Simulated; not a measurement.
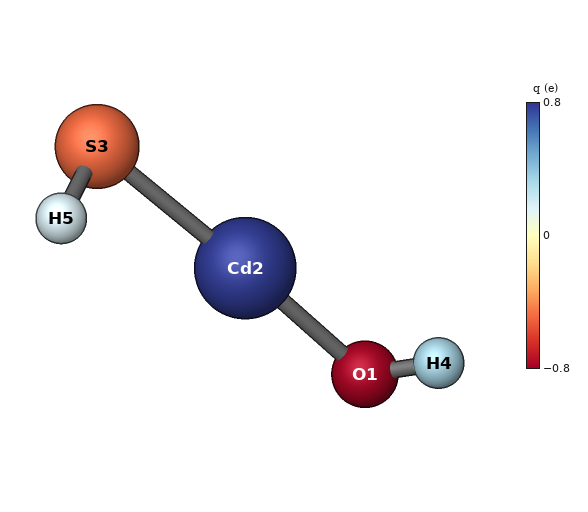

Atoms are coloured by their Mulliken charges. The geometry was computed by an optimisation with PBE0-D4/def2-TZVP. No frequency run is at hand to confirm it as a minimum. Level of theory: RKS PBE0-D4/def2-TZVP, core potentials on Cd.

### Which atom carries the highest charge (most positive or least negative)?

Cd2 (0.77 e).

### And the lowest?

O1 (−0.77 e).

List the Mulliken charges.

| atom | value (e) |
| --- | --- |
| O1 | −0.77 |
| Cd2 | 0.77 |
| S3 | −0.48 |
| H4 | 0.31 |
| H5 | 0.16 |

Mulliken values depend strongly on the basis set and can even reverse the polarity of a bond.

Timing: the PBE0-D4/def2-TZVP relaxation behind this (5 atoms in its input) took 32 s of wall time on 2 threads of Arm Neoverse V2. The host was shared, and the program was a development build.
